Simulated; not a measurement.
## ZrGeTe3 (built on the sites of a database entry of ZrPbO3): a soft mode frozen in

Which phase does ZrGeTe3 (built on the sites of a database entry of ZrPbO3) fall into along its unstable mode, and how much energy does it gain?

Method: DFT PBEsol, scalar-relativistic, plane waves, PAW.

The structure was built from a prototype and need not be the compound's stable phase.

## 1. Starting point

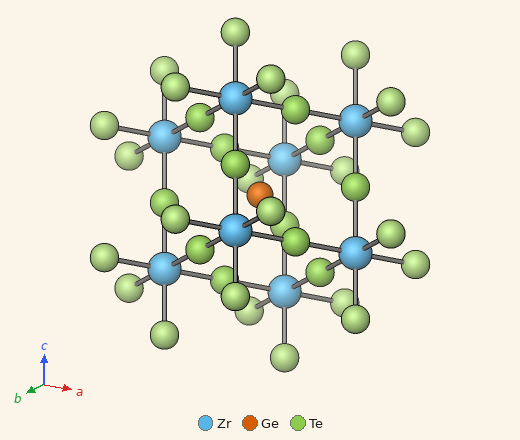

Start, viewed from a free direction; zirconium blue, germanium orange, tellurium green. Some periodic images of atoms are drawn too.

## 2. The dispersion

The cell comes from relaxations at this level that are not shown. Stability and thermal properties need the whole zone. Linear response on a 2×2×2 q mesh gives force constants as far as a supercell of that size would.

Contents of input.yaml:

```yaml
crystal:
  lattice:
    - [5.4945053089, 0.0, 0.0]
    - [0.0, 5.4945053089, 0.0]
    - [0.0, 0.0, 5.4945053089]
  atoms:
    - { symbol: Zr, position: [0.0, 0.0, 0.0] }
    - { symbol: Ge, position: [0.5, 0.5, 0.5] }
    - { symbol: Te, position: [0.5, 0.0, 0.0] }
    - { symbol: Te, position: [0.0, 0.0, 0.5] }
    - { symbol: Te, position: [0.0, 0.5, 0.0] }
kpoints:
  mp_grid: { grid: [6, 6, 6] }
hamiltonian:
  xc: pbesol
scf:
  occupations: { method: methfessel_paxton, width: 0.15 }
output:
  eigenvalues: true
phonons:
  method: dfpt
  qmesh: [2, 2, 2]
  temperatures: { t_max: 1000, t_step: 50 }
  qpath:
    path:
      - [[0.0, 0.0, 0.0], [0.0, 0.5, 0.0], [0.5, 0.5, 0.0], [0.0, 0.0, 0.0], [0.5, 0.5, 0.5], [0.0, 0.5, 0.0]]
      - [[0.5, 0.5, 0.5], [0.5, 0.5, 0.0]]
    npoints: 10
```

Started as:

```sh
> dft run input.yaml --threads 8 --pin off --max-ram 14336MiB --backend cpu --events-out ev --progress --plain --runs-dir out
```

Numbers of over 12 decimals in the logs are rounded to 6 here.

The log of the run:

```text
Engine: dft, aarch64-unknown-linux-gnu
Pseudopotentials: kind: paw
Pseudopotential: Zr, paw, valence charge 12, recommended cutoff 420 eV (normal), Zr.paw
Pseudopotential: Ge, paw, valence charge 14, recommended cutoff 420 eV (normal), Ge.paw
Pseudopotential: Te, paw, valence charge 16, recommended cutoff 420 eV (normal), Te.paw
Functional definition: PBEsol
  exchange = pbesol_x
  correlation = pbesol_c
Crystal: 5 atoms, lattice volume = 165.877 Å³
Basis set: ecut = 420 eV, 3239 PW (Γ), exchange–correlation on 80×80×80 points (8 copies of the dense FFT grid, shifted against one another)
Bands: 45, of which v1, the nominal top of the filled ones, is band 37 counted from 1 (36 counted from 0)
Symmetry: 48 space group operations
k-points: 20 of 216
Non-local potential: Zr, projectors of the file, l = 0: 3, l = 1: 2, l = 2: 2, l = 3: 2
Non-local potential: Ge, projectors of the file, l = 0: 2, l = 1: 2, l = 2: 3, l = 3: 1
Non-local potential: Te, projectors of the file, l = 0: 2, l = 1: 2, l = 2: 2, l = 3: 2
PAW form: soft (Blöchl's): semilocal exchange-correlation on the pseudo side does not see the compensation charge
PAW frozen core: Zr, regenerated for the run's functional, and the local potential with it (the file was generated under x = pbe(κ = 0.804, μ = 0.219515), c = pbe(β = 0.066725))
PAW frozen core: Ge, regenerated for the run's functional, and the local potential with it (the file was generated under x = pbe(κ = 0.804, μ = 0.219515), c = pbe(β = 0.066725))
PAW frozen core: Te, regenerated for the run's functional, and the local potential with it (the file was generated under x = pbe(κ = 0.804, μ = 0.219515), c = pbe(β = 0.066725))
PAW one-centre angular grid: Zr, 590 points (default); XC on 64 Gauss nodes
PAW one-centre angular grid: Ge, 590 points (default); XC on 64 Gauss nodes
PAW one-centre angular grid: Te, 590 points (default); XC on 64 Gauss nodes
Initial density: superposition of atomic densities (neutral atoms: chi_scale 0, normalization atom), corrected by the library's trained network
Initial wavefunctions: pseudopotential atomic-orbital guess
Functional: x = pbesol(κ = 0.804, μ = 0.123457), c = pbesol(β = 0.046)
SCF iter   1: F=—  HF=-29085.830716 eV  |F-HF|=—  |Δ(HF+E_count)|=         —  Δρ=2.47e-3  dr2=1.69e-2  ethr=1.77e-3  ⟨swp⟩=6.7  Hψ=3615  notcnv=0
preconditioner: auto → LDOS  [metal: Δε(μ)=0.018 eV  Ē_g=6.660 eV  σ=0.150 eV  W_gap=0.10  n_scr=32 (ndim 8)  ℏωp=14.7 eV  f_vac=0.017  D(μ)=6.69/eV (n_scr^D=56)  β→1.0]
SCF iter   2: F=—  HF=-29085.828067 eV  |F-HF|=—  |Δ(HF+E_count)|=   2.65e-3  S|Δr|=    0.00e0  Δρ=1.06e-3  dr2=2.40e-3  ethr=2.29e-5  ⟨swp⟩=2.0  Hψ=1803  notcnv=0
SCF iter   3: F=—  HF=-29085.827760 eV  |F-HF|=—  |Δ(HF+E_count)|=   3.07e-4  S|Δr|=    0.00e0  Δρ=4.84e-4  dr2=7.31e-4  ethr=3.24e-6  ⟨swp⟩=2.0  Hψ=1619  notcnv=0
SCF iter   4: F=—  HF=-29085.827496 eV  |F-HF|=—  |Δ(HF+E_count)|=   2.64e-4  S|Δr|=    0.00e0  Δρ=1.97e-4  dr2=7.02e-5  ethr=9.88e-7  ⟨swp⟩=2.0  Hψ=1148  notcnv=0  defer=1
SCF iter   5: F=—  HF=-29085.827480 eV  |F-HF|=—  |Δ(HF+E_count)|=   1.69e-5  S|Δr|=    0.00e0  Δρ=6.52e-5  dr2=1.26e-5  ethr=9.49e-8  ⟨swp⟩=2.0  Hψ=1619  notcnv=0
SCF iter   6: F=—  HF=-29085.827476 eV  |F-HF|=—  |Δ(HF+E_count)|=   3.77e-6  S|Δr|=    0.00e0  Δρ=2.00e-5  dr2=1.05e-6  ethr=1.71e-8  ⟨swp⟩=2.0  Hψ=1053  notcnv=0
SCF iter   7: F=—  HF=-29085.827477 eV  |F-HF|=—  |Δ(HF+E_count)|=   8.11e-7  S|Δr|=    0.00e0  Δρ=3.98e-6  dr2=4.29e-8  ethr=1.42e-9  ⟨swp⟩=2.0  Hψ=1606  notcnv=0
SCF iter   8: F=—  HF=-29085.827477 eV  |F-HF|=—  |Δ(HF+E_count)|=  2.33e-10  S|Δr|=    0.00e0  Δρ=7.18e-7  dr2=1.78e-9  ethr=5.80e-11  ⟨swp⟩=2.0  Hψ=1368  notcnv=0
SCF iter   9: F=—  HF=-29085.827477 eV  |F-HF|=—  |Δ(HF+E_count)|=    0.00e0  S|Δr|=    0.00e0  Δρ=1.10e-7  dr2=4.39e-11  ethr=2.40e-12  ⟨swp⟩=2.0  Hψ=1447  notcnv=0
SCF iter  10: F=-29085.827477 eV  HF=-29085.827477 eV  |F-HF|=7.28e-12  |Δ(HF+E_count)|=  1.46e-11  S|Δr|=    0.00e0  Δρ=1.27e-8  dr2=3.58e-13  ethr=1.00e-12  ⟨swp⟩=10.8  Hψ=4565  notcnv=0
SCF 1 converged in 10 iterations: F = -29085.827477 eV  dr2 = 3.58e-13
  greatest PAW one-centre occupation: 0.998 electrons in one spin orbital (limit 2), on the Ge atom at site 1 (counted from 0), in its partial waves of l = 2
Initial density: read from a saved state, or passed on in memory by an earlier SCF of this step, an earlier step, the calling program or the single point that the run made first
iter 1 solved again at ethr=3.21e-7 eV; its pass at ethr=3.10e-3 eV (dr2=2.38e-4 eV) is discarded
SCF iter   1: F=—  HF=-29085.827476 eV  |F-HF|=—  |Δ(HF+E_count)|=         —  Δρ=8.24e-7  dr2=7.66e-10  ethr=3.21e-7  ⟨swp⟩=3.2  Hψ=5739  notcnv=0
eigensolver tolerance schedule: the retry pair's looser diagonalisation over-reported the residual by 310354.49 of it (diagonalisation noise at an unbounded share of the residual, at the tolerance the schedule requests for it); recorded, not acted on — ethr = c·dr2/N_el stays at c = 1.0e-1
preconditioner: auto → LDOS  [metal: Δε(μ)=0.004 eV  Ē_g=6.656 eV  σ=0.150 eV  W_gap=0.02  n_scr=32 (ndim 8)  ℏωp=14.7 eV  f_vac=0.016  D(μ)=6.93/eV (n_scr^D=56)  β→1.0]
SCF iter   2: F=—  HF=-29085.827477 eV  |F-HF|=—  |Δ(HF+E_count)|=   6.26e-7  S|Δr|=    0.00e0  Δρ=9.71e-7  dr2=1.18e-9  ethr=1.03e-12  ⟨swp⟩=4.7  Hψ=3004  notcnv=0
SCF iter   3: F=—  HF=-29085.827477 eV  |F-HF|=—  |Δ(HF+E_count)|=  6.37e-10  S|Δr|=    0.00e0  Δρ=4.56e-7  dr2=2.31e-10  ethr=1.03e-12  ⟨swp⟩=3.0  Hψ=1742  notcnv=0
SCF iter   4: F=—  HF=-29085.827477 eV  |F-HF|=—  |Δ(HF+E_count)|=  2.91e-11  S|Δr|=    0.00e0  Δρ=3.20e-7  dr2=1.12e-10  ethr=1.00e-12  ⟨swp⟩=1.0  Hψ=900  notcnv=0
SCF iter   5: F=—  HF=-29085.827477 eV  |F-HF|=—  |Δ(HF+E_count)|=  2.91e-11  S|Δr|=    0.00e0  Δρ=2.03e-7  dr2=4.46e-11  ethr=1.00e-12  ⟨swp⟩=1.0  Hψ=900  notcnv=0
SCF iter   6: F=—  HF=-29085.827477 eV  |F-HF|=—  |Δ(HF+E_count)|=  7.28e-12  S|Δr|=    0.00e0  Δρ=1.54e-7  dr2=2.67e-11  ethr=1.00e-12  ⟨swp⟩=1.0  Hψ=900  notcnv=0
SCF iter   7: F=—  HF=-29085.827477 eV  |F-HF|=—  |Δ(HF+E_count)|=  1.46e-11  S|Δr|=    0.00e0  Δρ=1.16e-7  dr2=1.54e-11  ethr=1.00e-12  ⟨swp⟩=1.0  Hψ=900  notcnv=0
SCF iter   8: F=-29085.827477 eV  HF=-29085.827477 eV  |F-HF|=2.91e-11  |Δ(HF+E_count)|=  7.28e-12  S|Δr|=    0.00e0  Δρ=8.36e-8  dr2=8.22e-12  ethr=1.00e-12  ⟨swp⟩=2.8  Hψ=1752  notcnv=0
SCF 2 converged in 8 iterations: F = -29085.827477 eV  dr2 = 8.22e-12
phonons: the bands overlap, so this run is a metal and interpolates without the dipole-dipole term. If the crystal is really an insulator or semiconductor, its LO-TO splitting is missing
NSCF: frozen V_eff on 20 k-points
WARN: eigensolver did not converge (k=15): 1 band(s) unlocked after 20 sweeps at ethr=1.57e-12 eV (storage-precision floor; scheduled 1.00e-12 eV) (lowest unlocked band 44, counted from 0; max residual 5.09e-6 eV among the unlocked bands, 5.09e-6 eV over every band; other slots of this pass that fall short are told together in one closing line; warning suppressed until the next SCF loop or pass starts)
NSCF: frozen V_eff on 64 k-points
DFPT response loops at q = (0, 0, 0) (fractional): preconditioner auto → Kerker (q_TF=auto, 2.385 Å⁻¹) (partly filled bands, converged f_vac=0.016); β = 1.00, the filter's whole step (`scf.mixing.beta` (0.50) is not read by the response loops under this deck's `scf.mixing.preconditioner`; to damp them name `kerker` or `kerker_dos`, under which they read `scf.mixing.beta`, and type it under 1.00, their step now; both keys bind the ground state too); Broyden in place of MSR1
NSCF: frozen V_eff on 128 k-points
DFPT response loops at q = (0, 0, -0.5) (fractional): mixed as the last ones told, above
NSCF: frozen V_eff on 128 k-points
DFPT response loops at q = (0, -0.5, -0.5) (fractional): mixed as the last ones told, above
NSCF: frozen V_eff on 128 k-points
DFPT response loops at q = (-0.5, -0.5, -0.5) (fractional): mixed as the last ones told, above
SCF converged after 10 iterations
Stability not checked: this state was not tested for a lower state beside it, because cold or Methfessel-Paxton smearing, or corrected tetrahedra, fill the levels in a way that the test cannot read (fill_not_monotonic; see scf.lower_state_search)
Free energy (F): -29085.827477 eV
Harris-Foulkes:  -29085.827477 eV  (|F-HF|=7.28e-12)
Internal energy: -29085.818774 eV  (E = F + TS)
E sigma→0 (E₀):  -29085.825301 eV
Entropy (-TS):   -0.008702 eV (-1.740 meV/atom)
Fermi energy:    7.796015 eV
--- Per-component energies (eV) ---
  E_band       = -1165.390595
  E_kinetic    = 983.515294
  E_local      = -7562.502935  (includes V_loc(G=0)·N_el)
  E_nonlocal   = -428.053605
  E_hartree    = 3965.195928
  E_xc         = -602.800986
  E_vxc        = -563.734398  (∫ρ·V_xc dr)
  E_paw        = -18627.696012  (= ΣΔE_a)
  E_vpaw       = -1525.006476  (= ΣTr[D̂ρ^β])
  E_aug_tail   = -0.000316  (compensation charges beyond the density's cutoff)
  E_ewald      = -6815.684244
  E_core_change = 2.208102  (= ΣΔE_core)
  E_smearing   = -0.008702  (= −TS)
  E_closure    = 0.000000  (closes the sum)
  Σ components = -29085.827477   (vs F -29085.827477, Δ=0.00e0)
--- Band table (eV; the first three rows and the last of 20) ---
  k-point 0: bands = [... 33 lower, 6.8252, 7.1817, 7.1817, 7.1817, 7.7462, 7.7462, 7.7462, 9.4579, ... 4 higher]
  k-point 1: bands = [... 33 lower, 6.5899, 6.6683, 7.1406, 7.1406, 7.7592, 8.3844, 8.3844, 8.8020, ... 4 higher]
  k-point 2: bands = [... 33 lower, 6.1316, 6.3976, 7.2958, 7.2958, 7.7858, 7.9724, 8.4941, 8.4941, ... 4 higher]
  k-point 19: bands = [... 33 lower, 4.3182, 8.3320, 8.3320, 8.3320, 8.4503, 8.4503, 8.4503, 10.9905, ... 4 higher]
--- Phonons (Γ-DFPT): 4 representative perturbations + reference (Σ response iterations 12) ---
  ASR residual: 1.022e-4 → 0.000e0 eV/Å²; symmetrization residual: 2.427e-5 eV/Å²
  ASR residual per site (eV/Å²): 1.93e-5 1.69e-5 1.02e-4 1.02e-4 1.02e-4
  Γ frequencies (cm⁻¹): -117.98 -117.98 -117.98 -79.71 -79.71 -79.71 -52.22 -52.22 -52.22 0.00 0.00 0.00 215.55 215.55 215.55
--- Phonons (arbitrary-q DFPT): 4 irreducible q on the 2×2×2 mesh ---
  q = [0.0000, 0.0000, 0.0000] (star 1, of the zone-centre solve; hermiticity 3.88e-6, symmetrization 7.17e-12): -117.98 -117.98 -117.98 -79.71 -79.71 -79.71 -52.22 -52.22 -52.22 -0.00 0.00 0.00 215.55 215.55 215.55
  q = [0.0000, 0.0000, -0.5000] (star 3, 9 solved perturbations in 504 linear systems a pass and spin channel, the states on 64 of 216 k-point pairs; hermiticity 1.10e-6, symmetrization 1.87e-11): -113.47 -113.47 -89.44 -80.90 -70.49 -70.49 -46.34 -46.34 -27.91 10.16 10.16 173.75 184.69 219.10 219.10
  q = [0.0000, -0.5000, -0.5000] (star 3, 9 solved perturbations in 504 linear systems a pass and spin channel, the states on 64 of 216 k-point pairs; hermiticity 2.12e-6, symmetrization 3.71e-12): -122.40 -122.40 -102.92 -92.43 -52.86 -45.76 -45.76 -31.02 -31.02 55.47 161.05 164.79 164.79 194.02 222.06
  q = [-0.5000, -0.5000, -0.5000] (star 1, 4 solved perturbations in 184 linear systems a pass and spin channel, the states on 64 of 216 k-point pairs; hermiticity 1.89e-6, symmetrization 2.51e-11): -110.21 -110.21 -110.21 -91.91 -91.91 -91.91 62.08 62.08 62.08 155.53 155.53 155.53 156.00 156.00 204.12
  sum rule: each row above includes the acoustic sum rule's correction from the zone centre's row sums; it moved no ω² by more than (0.47 cm⁻¹)²
  mesh force constants: q→R imaginary residual 4.58e-18; ASR residual 1.022e-4 → 0.000e0 eV/Å²; symmetrization residual 8.882e-15 eV/Å²
  interpolated dispersion: 62 rows × 15 modes
  density of states and harmonic sums: on the 12×12×12 q-mesh, interpolated from the force constants of a 2×2×2 supercell (no non-analytic term)
  largest difference from the sums on the solved wave vectors: F 2.78e-1 eV, S 3.87e-4 and C_V 1.11e-4 eV/K
  zero-point energy: 0.058178 eV/cell   skipped modes (ω ≤ 0): 665, of them read as no rigid motion or as one in doubt: 662 (7.732e0 modes/cell left out, lowest -122.40 cm⁻¹)   left out of the sums: 5.16e-1 of the cell's modes: C_V's classical limit lies that fraction below 3 k_B per atom; for a crystal, a wire or a layer, F and S can be off by more, and a phonons.interpolated_qmesh denser along its periods is the remedy for the sampling
```

Elapsed: 2.6 min, on 8 threads of Arm Neoverse V2, shared host; peak memory 1.8 GiB; 19 min of CPU time.

This step gave:

| Item | Value |
| --- | --- |
| volume per atom | 33.18 Å³ |
| gap on the k-mesh | 0 eV |
| sum-rule residual before enforcement | 1.02e-4 eV/Å² |
| lowest frequency on the path | -122.4 cm⁻¹ |
| point group | m-3m |
| highest frequency on the path or at a solved wavevector | 222.1 cm⁻¹ |
| highest optical mode at the zone centre (no LO-TO term) | 215.6 cm⁻¹ |
| lowest optical zone-centre mode | -118.0 cm⁻¹ |
| lowest mode on the q mesh (acoustic modes at Γ apart) | -122.4 cm⁻¹ |

Frequencies (cm⁻¹) solved at each irreducible wavevector; negative means imaginary. Frequencies by wavevector, by row:

```csv
q in reciprocal lattice units,star,mode 1,mode 2,mode 3,mode 4,mode 13,mode 14,mode 15
0 0 0,1,-118,-118,-118,-79.7,215.6,215.6,215.6
0 0 -0.5,3,-113.5,-113.5,-89.4,-80.9,184.7,219.1,219.1
0 -0.5 -0.5,3,-122.4,-122.4,-102.9,-92.4,164.8,194,222.1
-0.5 -0.5 -0.5,1,-110.2,-110.2,-110.2,-91.9,156,156,204.1
```

Interpolated from a 2×2×2 q mesh. Phonon branches along the path, in cm⁻¹:

```csv
point,branch 1,branch 2,branch 3,branch 4,branch 12,branch 13,branch 14,branch 15
Γ,-118,-118,-118,-80,0,216,216,216
X,-114,-114,-89,-81,174,185,219,219
M,-122,-122,-103,-92,165,165,194,222
Γ,-118,-118,-118,-80,0,216,216,216
R,-110,-110,-110,-92,156,156,156,204
X,-114,-114,-89,-81,174,185,219,219
jump to R,-110,-110,-110,-92,156,156,156,204
M,-122,-122,-103,-92,165,165,194,222
```

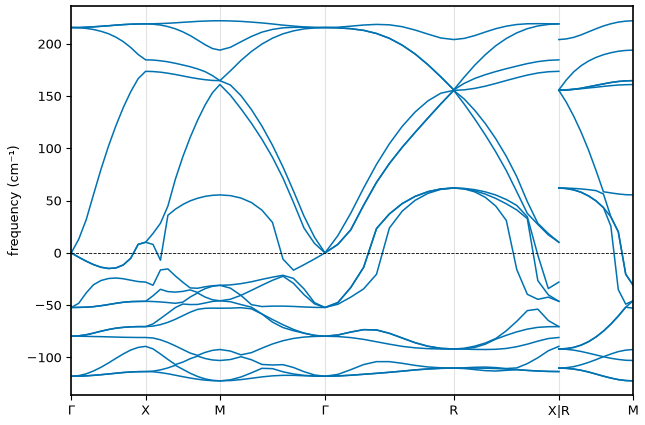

Phonon branches along the path.

Symmetry leaves 4 wavevectors to solve. The lowest mode among them, the acoustic zeros apart, lies at q = (0, -0.5, -0.5) and is imaginary, 122.4i cm⁻¹, so the energy falls along it.

## 3. The mode frozen in, largest atomic shift 0 Å

The mode followed lies at Γ with frequency 118.0i cm⁻¹ and is 3-fold degenerate, one of the unstable modes though not the softest. At small amplitude the distorted cell has space group no. 99 by a symmetry search on the positions. The undistorted cell that holds it gives the zero of energy on the same k mesh.

input.yaml, the sections that differ from step 2:

```yaml
output:
  forces: true
  stress: true
  eigenvalues: true
# crystal, kpoints, hamiltonian, scf: as in step 2
# phonons: removed
```

The log of the run:

```text
[...]
Crystal: 5 atoms, lattice volume = 165.877 Å³
Basis set: ecut = 420 eV, 3239 PW (Γ), exchange–correlation on 80×80×80 points (8 copies of the dense FFT grid, shifted against one another)
Bands: 45, of which v1, the nominal top of the filled ones, is band 37 counted from 1 (36 counted from 0)
Symmetry: 48 space group operations
[...]
k-points: 20 of 216
[...]
k-point 0: bands = [... 33 lower, 6.8252, 7.1817, 7.1817, 7.1817, 7.7462, 7.7462, 7.7462, 9.4580, ... 4 higher]
  k-point 1: bands = [... 33 lower, 6.5900, 6.6683, 7.1407, 7.1407, 7.7593, 8.3845, 8.3845, 8.8020, ... 4 higher]
  k-point 2: bands = [... 33 lower, 6.1316, 6.3976, 7.2958, 7.2958, 7.7859, 7.9725, 8.4942, 8.4942, ... 4 higher]
  k-point 19: bands = [... 33 lower, 4.3182, 8.3320, 8.3320, 8.3320, 8.4503, 8.4503, 8.4503, 10.9906, ... 4 higher]
[key lines of the parts left out:]
SCF converged after 7 iterations
Free energy (F): -29085.827477 eV
Fermi energy:    7.796060 eV
P = ⅓ Tr σ = 0.0097 GPa (0.097 kbar)
```

The job ended after 1.6 s (8 threads; peak memory 0.7 GiB).

This step gave:

```yaml
pressure: 0.009740 GPa
energy_from_the_undistorted_cell: 0 meV/atom
```

The run ends at a pressure of 0.01 GPa.

## 4. The mode frozen in, largest atomic shift 0.6 Å

The atoms are moved along the unstable eigenvector, the largest shift by 0.6 Å, with the cell fixed.

input.yaml, the sections that differ from step 3:

```yaml
crystal:
  lattice:
    - [5.4945053089, 0.0, 0.0]
    - [0.0, 5.4945053089, 0.0]
    - [0.0, 0.0, 5.4945053089]
  atoms:
    - { symbol: Zr, position: [0.0, 0.0095485433, 0.0] }
    - { symbol: Ge, position: [0.5, 0.6092000037, 0.5] }
    - { symbol: Te, position: [0.5, -0.0328734895, 0.0] }
    - { symbol: Te, position: [0.0, -0.0328734895, 0.5] }
    - { symbol: Te, position: [0.0, 0.496763958, 0.0] }
# kpoints, hamiltonian, scf, output: as in step 3
```

The log of the run:

```text
[...]
Crystal: 5 atoms, lattice volume = 165.877 Å³
Basis set: ecut = 420 eV, 3239 PW (Γ), exchange–correlation on 80×80×80 points (8 copies of the dense FFT grid, shifted against one another)
Bands: 45, of which v1, the nominal top of the filled ones, is band 37 counted from 1 (36 counted from 0)
Symmetry: 8 space group operations
[...]
k-points: 40 of 216 (time reversal used)
[...]
k-point 0: bands = [... 33 lower, 6.6390, 7.0496, 7.0496, 7.2530, 7.6788, 7.9478, 7.9478, 8.8180, ... 4 higher]
  k-point 1: bands = [... 33 lower, 6.2770, 6.6111, 7.0618, 7.3121, 7.9661, 8.2446, 8.2588, 9.0445, ... 4 higher]
  k-point 2: bands = [... 33 lower, 5.9568, 6.2298, 7.1316, 7.1764, 8.0779, 8.5729, 8.5778, 8.7244, ... 4 higher]
  k-point 39: bands = [... 33 lower, 4.3883, 8.0990, 8.1540, 8.1540, 8.5135, 8.7208, 8.7208, 10.8733, ... 4 higher]
[key lines of the parts left out:]
SCF converged after 7 iterations
Free energy (F): -29086.589130 eV
Fermi energy:    7.920919 eV
P = ⅓ Tr σ = 0.4999 GPa (4.999 kbar)
```

Run time: 3.9 s. Hardware: 8 threads; peak memory 0.69 GiB.

Numbers from this step:

* pressure: 0.4999 GPa
* energy from the undistorted cell: -153.2 meV/atom

The energy, extrapolated to zero smearing, is -153.18 meV/atom against the undistorted cell.

The run ends at a pressure of 0.50 GPa, with forces up to 1.5 eV/Å.

## 5. Energy along the mode, all amplitudes (two of the runs are shown above)

An imaginary frequency means negative curvature, so the energy should fall and then rise again as anharmonic terms take over.

This step gave:

```yaml
depth_at_the_lowest_point_sampled: 153.2 meV/atom
largest_atomic_shift_at_that_point: 0.6 Å
```

Table of energy from the parent by largest atomic shift:

```csv
largest atomic shift (Å),energy from the parent (meV/atom)
0.000,0
0.040,-0.795
0.080,-3.18
0.140,-9.72
0.220,-23.9
0.320,-50.0
0.450,-94.4
0.600,-153
```

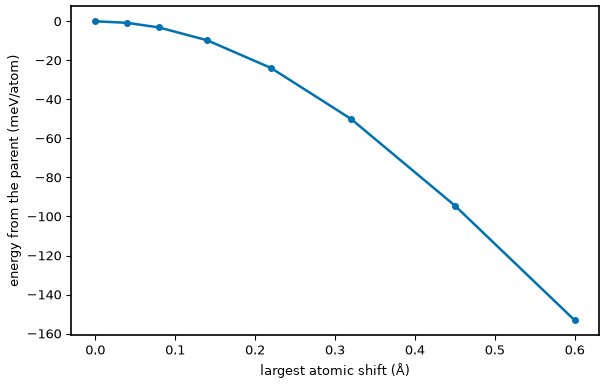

Energy from the parent, plotted against largest atomic shift.

Displacement at unit largest shift by atom:

```csv
atom,x (Å),y (Å),z (Å),size
Zr1,0.00,0.09,0.00,0.09
Ge2,0.00,1.00,0.00,1.00
Te3,0.00,-0.30,0.00,0.30
Te4,0.00,-0.30,0.00,0.30
Te5,0.00,-0.03,0.00,0.03
```

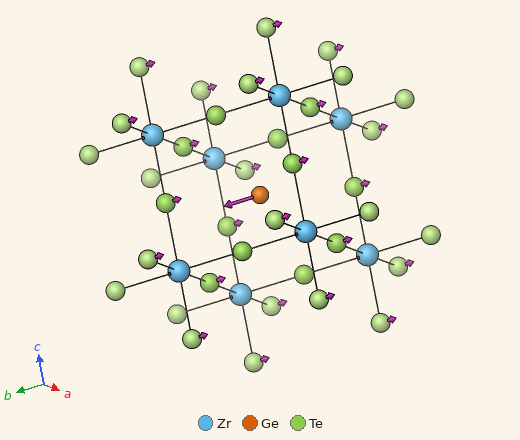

Displacement at unit largest shift as arrows, the longest 1 Å. Some periodic images of atoms are drawn too.

The lowest of the steps tried is the last one, at 0.6 Å, 153 meV/atom below the parent; the bottom of the well need not coincide with a step.

[end of part 1 of 3]

[Logs are printed without paths, hosts, clocks, repeated set-up lines and the standing remarks that a program may print on its own settings, such as how far it seeks lower states.]

[Hosts, paths, dates, database ids (printed as entryN), source tags and the programs' standing remarks are cut or masked in the printed files.]
